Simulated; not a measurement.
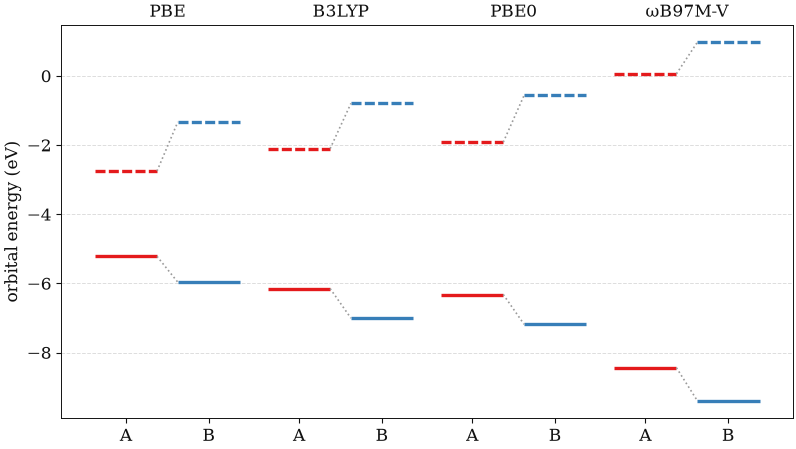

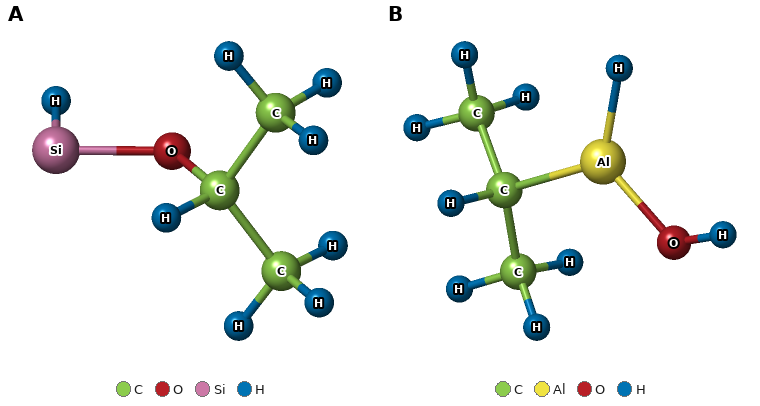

One change: A, C₃H₈OSi (SMILES CC(C)O[SiH]), becomes B, C₃H₉AlO (SMILES C[CH](C)[AlH][OH]). SiHO (bound through O) on C is replaced by AlH₂O (bound through Al). HOMO (solid) and LUMO (dashed) computed in def2-TZVPP at PBE0-D4/def2-TZVP geometries, both minima by their frequencies, gas phase. Empty levels above zero depend strongly on the basis.

**What does the change do to HOMO and LUMO?**

PBE: the HOMO falls by 0.75 eV, the LUMO rises by 1.42 eV, and the separation goes from 2.47 to 4.63 eV. B3LYP: the HOMO falls by 0.85 eV, the LUMO rises by 1.31 eV, and the separation goes from 4.05 to 6.21 eV. PBE0: the HOMO falls by 0.86 eV, the LUMO rises by 1.35 eV, and the separation goes from 4.41 to 6.62 eV. ωB97M-V: the HOMO falls by 0.95 eV, the LUMO rises by 0.91 eV, and the separation goes from 8.50 to 10.36 eV.

**Do the functionals agree on the effect?**

They agree on the direction for both levels; the HOMO shift lies between −0.95 and −0.75 eV and the LUMO shift between 0.91 and 1.42 eV, while the separations themselves differ by up to 6.0 eV between functionals.

Note: one conformer of each flexible molecule.
